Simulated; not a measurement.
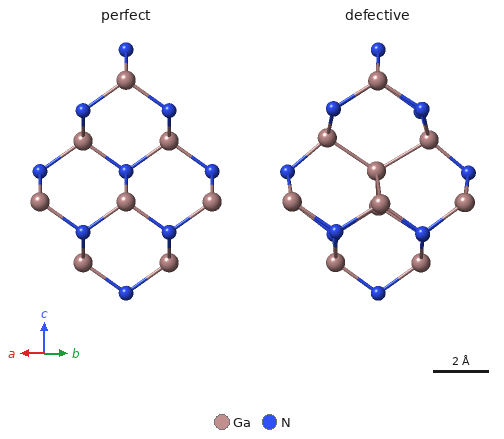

Left: perfect GaN. Right: the same region with one point defect, after relaxing the atoms in a supercell of 64 sites. The picture is a ball-and-stick view of the atoms within 4.6 Å of one point, in a slice 3.4 Å thick across the line of sight, seen along [110].

All numbers below come from an electronic-structure code, DFT, PBEsol, PAW, plane waves. (plane-wave cutoff 420 eV; k-point mesh 1 × 1 × 1; mesh shifted by (0.25, 0.25, 0.25); no spin polarisation) Fermi-Dirac smearing of 0.01 eV. The axes drawn are those of the host's conventional cell.

### What kind of defect was made?

A nitrogen atom is replaced by gallium.

The charge state of the cell is 0.

### What does the relaxation do around it?

In the host the N atom has 4 Ga at 1.95 Å; the Ga atom ends with 4 Ga at 2.19 to 2.32 Å. Of the host's atoms, a gallium atom moves furthest from its site, by 0.32 Å. The Ga atom itself moves 0.12 Å from where it was put.

Cost: the PBEsol relaxation behind this (64 atoms in its input) took 5.4 s on one NVIDIA GB200 GPU, with 8 threads of Arm Neoverse V2. The machine was shared with other jobs. The program was a development build.
